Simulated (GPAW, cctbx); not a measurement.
# Structure factors of VS by PBE, LDA, revPBE and r²SCAN

VS, hexagonal, space group P6₃/mmc (No. 194); a = 3.180 Å and c = 6.125 Å. The same cell was run with PBE, LDA, revPBE and r²SCAN in GPAW, and the bars show how far three structure factors of the conventional cell lie from those by PBE. The cell and the atoms were relaxed with PBE first. The run is spin-polarised and started ferromagnetic. Core electrons are frozen as in free atoms, for r²SCAN as in those by PBE.

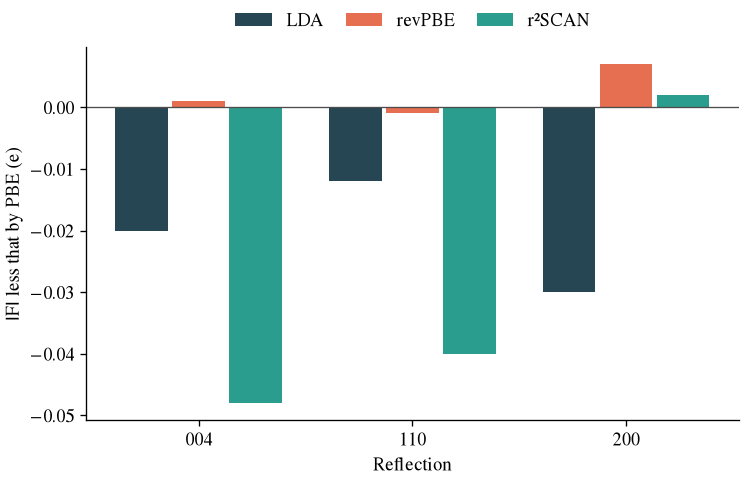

| functional | F(004) (e) | F(110) (e) | F(200) (e) |
| --- | --- | --- | --- |
| PBE | 43.559 | 44.632 | 16.374 |
| LDA | 43.539 | 44.620 | 16.344 |
| revPBE | 43.560 | 44.631 | 16.381 |
| r²SCAN | 43.511 | 44.592 | 16.376 |

The largest difference is −0.048 e, by r²SCAN on 004. For comparison, bonding itself changes |F| of 004 by −0.363 e with PBE, so the choice of functional is a small correction to it. Whether VS takes this structure at room conditions isn't tested here.

Unless a measurement is named, the values are calculated.

Run times and hardware (VS), on shared hosts:

| program | run | level | atoms | k-mesh | cutoff | hardware | runs | wall time |
| --- | --- | --- | --- | --- | --- | --- | --- | --- |
| GPAW | SCF and density | PBE, spin-polarised | 4 | 7×7×3 | 450 eV | 4 MPI ranks of Intel Xeon at 2.70GHz | 1 | 28 s |
| cctbx | structure factors | – | – | – | – | 1 thread of Intel Xeon at 2.70GHz | 4 | 0.69 to 1 s each |
| GPAW | SCF and density | LDA, spin-polarised | 4 | 7×7×3 | 450 eV | 4 MPI ranks of Intel Xeon at 2.70GHz | 1 | 26 s |
| GPAW | SCF and density | revPBE, spin-polarised | 4 | 7×7×3 | 450 eV | 4 MPI ranks of Intel Xeon at 2.70GHz | 1 | 32 s |
| GPAW | SCF and density | r2SCAN, spin-polarised | 4 | 7×7×3 | 450 eV | 4 MPI ranks of Intel Xeon at 2.70GHz | 1 | 2.5 min |

Each time is that of one step. Some steps read the files of earlier runs, which need not all be listed here.
